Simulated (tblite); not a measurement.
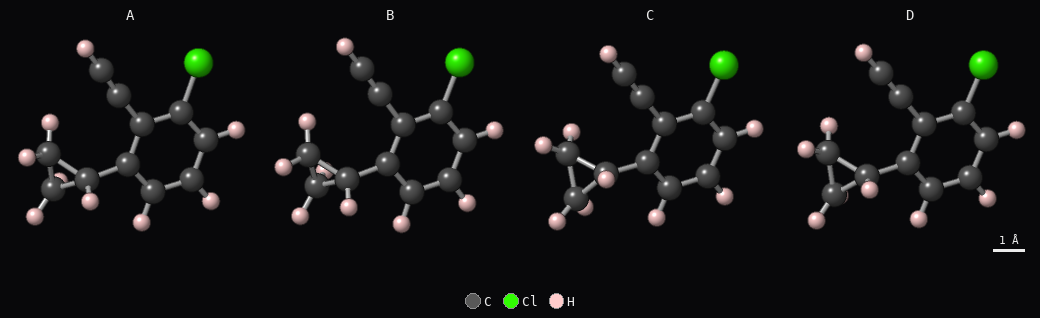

4 geometries from one relaxation of C11H9Cl, in shuffled order. The picture is a ball-and-stick view, seen at a tilt.

Computed with GFN2-xTB geometry optimisation, gas phase (tblite). 

**Put them in the order of the run, from the start to the converged end.**

B, A, D, C. They are steps 0, 47, 66, 116, at +45.2 kJ/mol, +4.21 kJ/mol, +1.74 kJ/mol relative to the last. The largest move after the best rigid fit is that of an H atom, 1.19 Å. Largest moves by element: H 1.19 Å, C 0.53 Å, Cl 0.39 Å. Some distances before and after: C–H 1.137 → 1.079 Å, C–C 1.541 → 1.498 Å, C–H 1.112 → 1.079 Å, C–H 1.079 → 1.049 Å. Bond angles that change, for instance: C–C–C 111.0° → 121.2°, C–C–H 110.1° → 119.1°, C–C–C 126.4° → 118.8°. Groups turn about C–C by about 40°. The energy falls by 45.2 kJ/mol in 116 geometry steps. Cost: 0.88 s on 2 threads of AMD EPYC 9R45 96-Core Processor, on a shared host.
